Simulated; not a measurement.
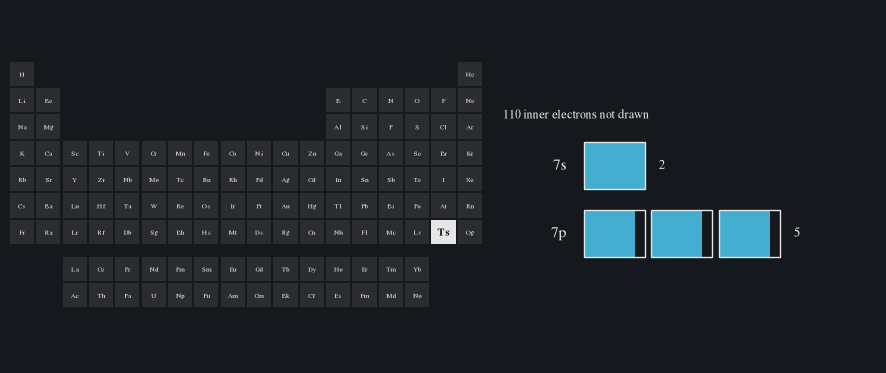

*Left, the place of tennessine in the periodic table; right, the outer shells as the input fills them: a box for each of the 2l + 1 orbitals, shaded by the share of the shell that is filled, with the electron count at the right.*

**Run report: Ts, atomic calculation**

System: a free Ts atom in the configuration [Rn] 5f14 6d10 7s2 7p5 (high spin).
Method: scalar-relativistic Kohn-Sham, r2SCAN, spin-polarised, spherical densities, finite nucleus (the in-house radial solver).

### Results in brief

- outcome: converged
- total energy: −52895.7195 hartree
- kinetic energy: 73115.5638 hartree
- electron–nucleus energy: −143734.9653 hartree
- Hartree energy: 18465.8558 hartree
- exchange–correlation energy: −742.173717 hartree
- radius at density 0.001 e/bohr³: 4.84 bohr
- SCF iterations: 11
- hardware: 1 CPU thread, shared host

### Input file
```
Z 117
configuration [Kr] 4d10 4f14 5s1 5s1 5p6 5d10 5f14 6s2 6p6 6d10 7s2 7p5
relativity scalar-relativistic
functional r2scan,r2scan
spin polarised
nucleus finite rms 6.1289 fm
c 137.035999084
```

Energies in input and log are in hartree, lengths in bohr (the nuclear radius in fm).

### The program's output
```
1s      1   1.0000       -7992.55833497
2s      1   1.0000       -1667.26857052
2p      1   3.0000       -1208.48540435
3s      1   1.0000        -452.97738596
3p      1   3.0000        -331.16720266
3d      1   5.0000        -264.01960093
4s      1   1.0000        -133.15808770
4p      1   3.0000         -93.78449533
4d      1   5.0000         -68.19711865
4f      1   7.0000         -45.38918039
5s      1   1.0000         -36.51019924
5p      1   3.0000         -23.34753750
5d      1   5.0000         -13.83518162
5f      1   7.0000          -5.22613906
6s      1   1.0000          -7.66866112
6p      1   3.0000          -3.86864757
6d      1   5.0000          -1.17920536
7s      1   1.0000          -0.93926090
7p      1   3.0000          -0.24759939
1s      2   1.0000       -7992.55766927
2s      2   1.0000       -1667.26845618
2p      2   3.0000       -1208.48511639
3s      2   1.0000        -452.97713594
3p      2   3.0000        -331.16697860
3d      2   5.0000        -264.01938207
4s      2   1.0000        -133.15766320
4p      2   3.0000         -93.78412263
4d      2   5.0000         -68.19670498
4f      2   7.0000         -45.38877077
5s      2   1.0000         -36.50904920
5p      2   3.0000         -23.34668280
5d      2   5.0000         -13.83422312
5f      2   7.0000          -5.22481506
6s      2   1.0000          -7.66611034
6p      2   3.0000          -3.86766984
6d      2   5.0000          -1.17565912
7s      2   1.0000          -0.92055117
7p      2   2.0000          -0.21907151
Etot -52895.719489428426
Ekin 73115.563754644
Encl -143734.9652962959
Eh 18465.855769014266
Exc -742.1737167907766
err 1.919534074702824e-06
it 11
```

### Orbitals

| orbital | occupation | energy (eV) | ⟨r⟩ (bohr) | outer maximum (bohr) |
| --- | --- | --- | --- | --- |
| 1s up | 1 | −217488.6 | 0.008965 | 0.00461 |
| 1s down | 1 | −217488.6 | 0.008965 | 0.00461 |
| 2s up | 1 | −45368.7 | 0.03773 | 0.0313 |
| 2s down | 1 | −45368.7 | 0.03773 | 0.0313 |
| 2p up | 3 | −32884.6 | 0.03920 | 0.0300 |
| 2p down | 3 | −32884.6 | 0.03920 | 0.0300 |
| 3s up | 1 | −12326.1 | 0.09918 | 0.0915 |
| 3s down | 1 | −12326.1 | 0.09918 | 0.0915 |
| 3p up | 3 | −9011.5 | 0.1105 | 0.102 |
| 3p down | 3 | −9011.5 | 0.1105 | 0.102 |
| 3d up | 5 | −7184.3 | 0.1026 | 0.0848 |
| 3d down | 5 | −7184.3 | 0.1026 | 0.0848 |
| 4s up | 1 | −3623.4 | 0.2115 | 0.203 |
| 4s down | 1 | −3623.4 | 0.2115 | 0.203 |
| 4p up | 3 | −2552.0 | 0.2413 | 0.232 |
| 4p down | 3 | −2552.0 | 0.2413 | 0.232 |
| 4d up | 5 | −1855.7 | 0.2498 | 0.235 |
| 4d down | 5 | −1855.7 | 0.2498 | 0.235 |
| 4f up | 7 | −1235.1 | 0.2361 | 0.197 |
| 4f down | 7 | −1235.1 | 0.2361 | 0.197 |
| 5s up | 1 | −993.493 | 0.4155 | 0.404 |
| 5s down | 1 | −993.462 | 0.4155 | 0.404 |
| 5p up | 3 | −635.319 | 0.4857 | 0.469 |
| 5p down | 3 | −635.296 | 0.4857 | 0.469 |
| 5d up | 5 | −376.474 | 0.5440 | 0.513 |
| 5d down | 5 | −376.448 | 0.5439 | 0.513 |
| 6s up | 1 | −208.675 | 0.8243 | 0.785 |
| 6s down | 1 | −208.605 | 0.8244 | 0.785 |
| 5f up | 7 | −142.210 | 0.6251 | 0.555 |
| 5f down | 7 | −142.174 | 0.6251 | 0.555 |
| 6p up | 3 | −105.271 | 1.027 | 0.955 |
| 6p down | 3 | −105.245 | 1.027 | 0.955 |
| 6d up | 5 | −32.088 | 1.352 | 1.18 |
| 6d down | 5 | −31.991 | 1.347 | 1.18 |
| 7s up | 1 | −25.559 | 1.887 | 1.68 |
| 7s down | 1 | −25.049 | 1.872 | 1.67 |
| 7p up | 3 | −6.738 | 2.824 | 2.37 |
| 7p down | 2 | −5.961 | 2.858 | 2.37 |

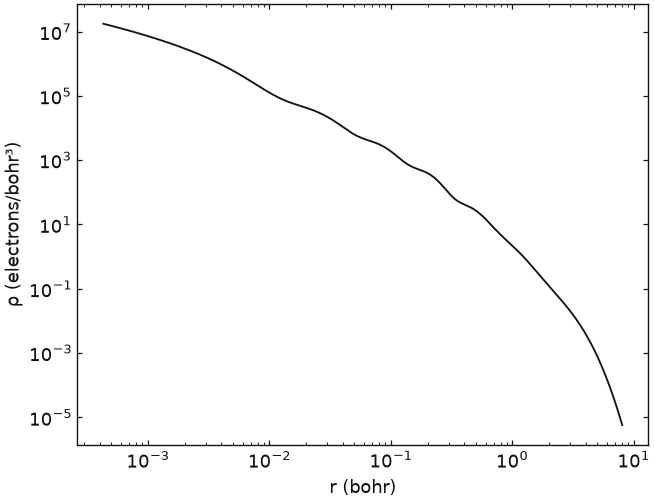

*The electron density ρ(r) on a logarithmic scale.*

The density falls from 1.7×10⁷ electrons/bohr³ at the inner end (r = 0.00043 bohr) to 0.001 at r = 4.84 bohr, a common measure of the size of an atom or ion. The highest occupied orbital, 7p down (⟨r⟩ = 2.86 bohr, −5.96 eV), is also the most diffuse and sets the fall-off far out: over the last part drawn ln ρ falls by 1.6 per bohr, against 2√(−2ε) = 1.3 for the pure exponential. The steps in the slope mark the shells; the radial density has its minima at 0.011, 0.051, 0.14 and 0.37 bohr.

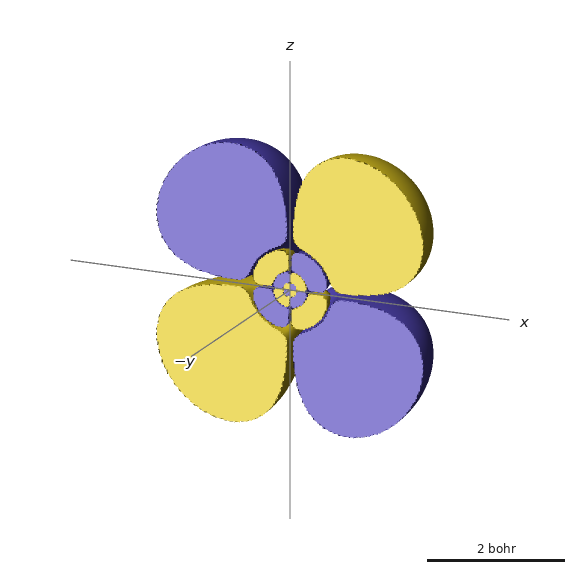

*The 6d(xz) orbital of down spin. The surface of constant |ψ| that holds about 95 % of the electron is drawn, yellow where ψ is positive and blue where it is negative, with the half in front of the xz plane cut away and the cut face painted. The radial function comes from the spherical calculation and is multiplied by a real spherical harmonic; the overall sign is chosen so that the largest lobe of P(r) is positive; at the scalar-relativistic level it is the large component.*

It has the nodal planes xy and yz and 3 radial nodes, at r = 0.112, 0.281 and 0.645 bohr. The outermost maximum of P² lies at 1.18 bohr, ⟨r⟩ = 1.35 bohr, 90 % of the charge lies within 1.97 bohr, and the eigenvalue is −32.0 eV, with 5 electrons in the shell for this spin.

Time and hardware: the run behind this took 0.44 s of wall time on one thread (processor not recorded).
